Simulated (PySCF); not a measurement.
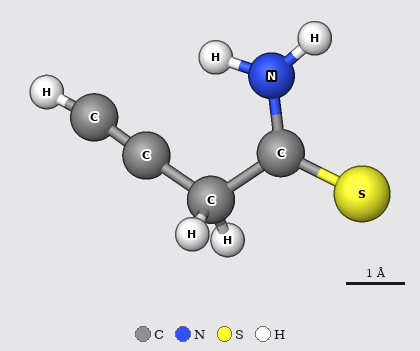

Fig. 1: The input geometry (ball-and-stick view, seen at a tilt). Bond lengths as drawn: C–C 1.20 to 1.50 Å, C–H 1.02 to 1.11 Å, C–N 1.35 Å, C–S 1.59 Å and H–N 1.03 to 1.06 Å.

Excited-state calculation of C₄H₅NS

C₄H₅NS, SMILES C#CCC(N)=S, computed with TDDFT PBE0/def2-SVPD, vertical, gas phase, core orbitals frozen in the response (PySCF 2.14.0).

The geometry comes from this level: GFN2-xTB, MD frame at 250 fs, 200 K. It belongs to a series of runs on one base structure; here: MD frame at 250 fs, 200 K.

### Input
```
{"job": {"kind": "uv", "xc": "PBE0", "basis": "def2-SVPD", "nstates": 5, "ntriplets": 0}, "charge": 0, "multiplicity": 1}
C      2.170600    -0.232400     0.040000
C      1.116100    -0.723900    -0.270900
C     -0.151000    -1.325100    -0.569500
C     -1.335000    -0.613100     0.001800
N     -1.147800     0.649000     0.453400
S     -2.779600    -1.287800    -0.000900
H      3.118800     0.068200     0.254100
H     -0.258900    -1.407600    -1.660400
H     -0.127500    -2.350600    -0.135000
H     -1.901200     1.258100     0.814300
H     -0.119900     0.913700     0.470700
```

The first line tells a small driver script what to run in PySCF; the rest is the geometry in Å.

Hardware: 1 CPU thread, shared host.

Run as:
```bash
OMP_NUM_THREADS=1 python <driver script> task.json out
```

### Log
```
coarse grid: 10136 points
cycle   1  E = -607.5278778856  dE =  9.030e-01  |g| = 4.271e-01  |ddm| = 8.793e+00
cycle   2  E = -607.4524654512  dE =  7.541e-02  |g| = 6.757e-01  |ddm| = 2.562e+00
cycle   3  E = -607.5789692587  dE = -1.265e-01  |g| = 1.753e-01  |ddm| = 1.425e+00
cycle   4  E = -607.5867446084  dE = -7.775e-03  |g| = 4.138e-02  |ddm| = 3.352e-01
cycle   5  E = -607.5869770767  dE = -2.325e-04  |g| = 2.748e-02  |ddm| = 8.767e-02
cycle   6  E = -607.5871622716  dE = -1.852e-04  |g| = 4.459e-03  |ddm| = 4.732e-02
cycle   7  E = -607.5871667117  dE = -4.440e-06  |g| = 1.846e-03  |ddm| = 1.069e-02
final grid: 94432 points
cycle   8  E = -607.6491113152  dE = -1.638e-05  |g| = 1.006e-02  |ddm| = 1.393e-01
cycle   9  E = -607.6490450716  dE =  6.624e-05  |g| = 1.855e-02  |ddm| = 4.153e-02
cycle  10  E = -607.6491374231  dE = -9.235e-05  |g| = 1.590e-03  |ddm| = 2.779e-02
cycle  11  E = -607.6491380496  dE = -6.265e-07  |g| = 5.049e-04  |ddm| = 3.443e-03
cycle  12  E = -607.6491381066  dE = -5.692e-08  |g| = 1.997e-04  |ddm| = 8.703e-04
cycle  13  E = -607.6491381160  dE = -9.423e-09  |g| = 5.413e-05  |ddm| = 3.635e-04
cycle  14  E = -607.6491381166  dE = -6.339e-10  |g| = 1.951e-05  |ddm| = 1.281e-04
```

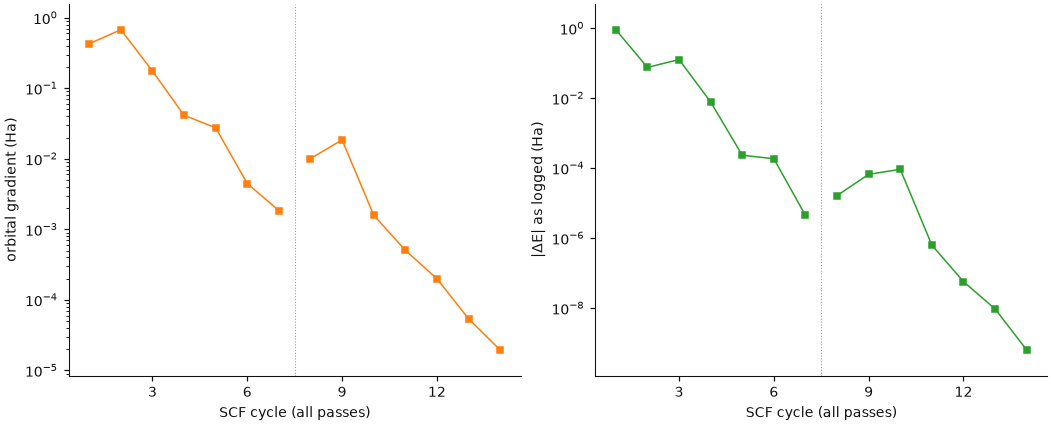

Fig. 2: Convergence of the self-consistent field: orbital gradient and size of the energy change against the SCF cycle. The dotted line marks the change from a coarse to the final integration grid. The first 7 cycles use a coarse grid, the final grid takes over at cycle 8, and the field converges after 14 cycles in all.

```
converged SCF energy = -607.6491381166

Static polarisability (au): isotropic 78.195, principal 52.606 70.181 111.797

Singlet excitations
state   eV       nm        f      main configurations
  1   3.4650    357.8   0.00005   H->L 0.99
  2   5.1651    240.0   0.10943   H-1->L 0.74, H->L+1 0.17
  3   5.4772    226.4   0.13707   H->L+1 0.78, H-1->L 0.17
  4   5.6978    217.6   0.03358   H->L+2 0.93
  5   5.9100    209.8   0.01084   H->L+3 0.85, H-1->L+1 0.11
```

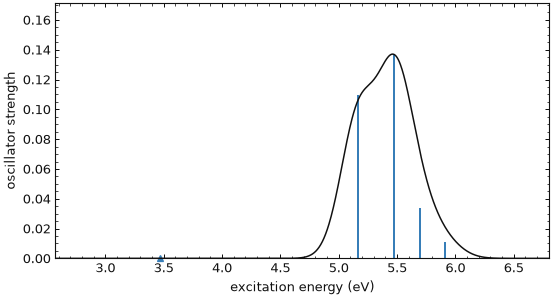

Fig. 3: Computed excitations as sticks (degenerate states added up, dark ones marked on the axis), with a Gaussian envelope of 0.35 eV full width at half maximum, scaled to the tallest. Of the 5 states the lowest lies at 3.46 eV (f = 0.000); the strongest line is at 5.48 eV, or 226 nm (f = 0.137).

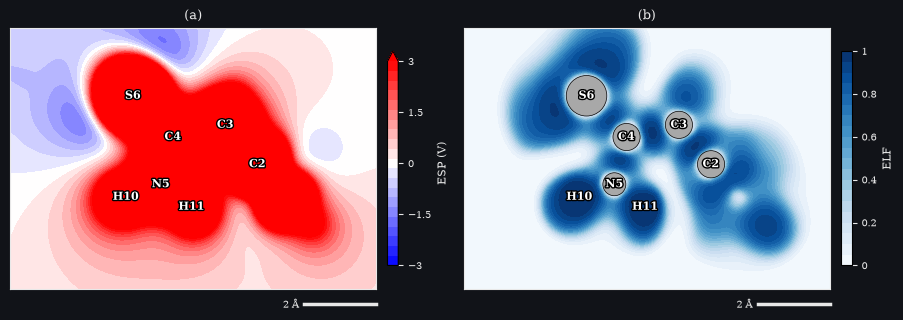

Fig. 4: (a) electrostatic potential; (b) ELF on the plane of atoms C4, N5 and H10. Grey discs, where drawn, cover atomic cores. Atoms in the plane: C, N, S and H. N–H (1.03 Å): the ELF climbs to about 1 towards the hydrogen, as it does in any bond to H; a covalent bond by its length.

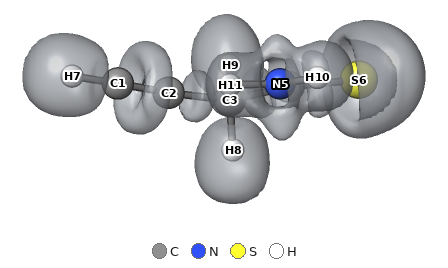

Fig. 5: Isosurface of the ELF at 0.8 (grey), seen from the side. Core shells and regions of very low density are left out. Profiles from the grid: C–C (1.20 Å): the ELF peaks at about 0.80 between the atoms (a double or triple bond). C–N (1.35 Å): the ELF peaks at about 0.90 between the atoms, which marks a shared electron pair.

### Summary

```csv
quantity,value
outcome,converged
total energy,−607.649138 hartree
HOMO,−6.24 eV
LUMO,−1.06 eV
dipole moment,3.94 D
mean polarisability,78.19 a.u.
lowest excitation,3.46 eV
wall time,19 s
peak memory,0.71 GiB
```

Hardware: one thread of Intel Xeon Platinum 8488C. The machine was shared with other jobs.
